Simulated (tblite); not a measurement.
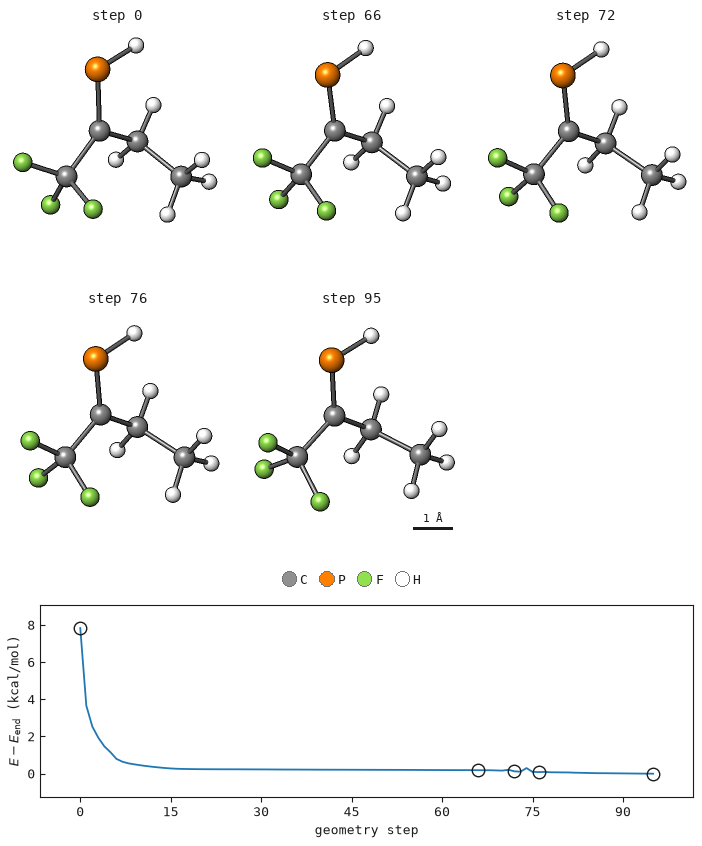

Frames of a relaxation of C$_{4}$H$_{6}$F$_{3}$P, marked on the history of the run. A ball-and-stick model, seen at a tilt.

Level of theory: GFN2-xTB geometry optimisation, gas phase (tblite 0.8.0). 

Q: Describe the path.

A: After 95 geometry steps the energy has fallen by 7.83 kcal/mol. The largest move after the best rigid fit is that of an F atom, 0.72 Å. Largest moves by element: F 0.72 Å, H 0.42 Å, C 0.20 Å, P 0.20 Å. Near-neighbour distances that change, for instance: C–P 1.783 → 1.680 Å, C–C 1.529 → 1.499 Å, C–C 1.517 → 1.491 Å, C–F 1.366 → 1.344 Å. Bond angles that change, for instance: P–C–C 123.4° → 116.4°, C–C–P 121.3° → 127.8°, H–C–H 105.9° → 108.4°. Among other motions, groups turn about C–C by about 25°. The run took 0.55 s on 1 thread of Arm Neoverse V1, on a shared host. From step 0 to 66: F atoms move most (0.21 Å), energy −7.65 kcal/mol. From step 66 to 72: an F atom moves most (0.13 Å), energy −0.06 kcal/mol. From step 72 to 76: an F atom moves most (0.07 Å), energy −0.04 kcal/mol. From step 76 to 95: F atoms move most (0.31 Å), energy −0.09 kcal/mol.
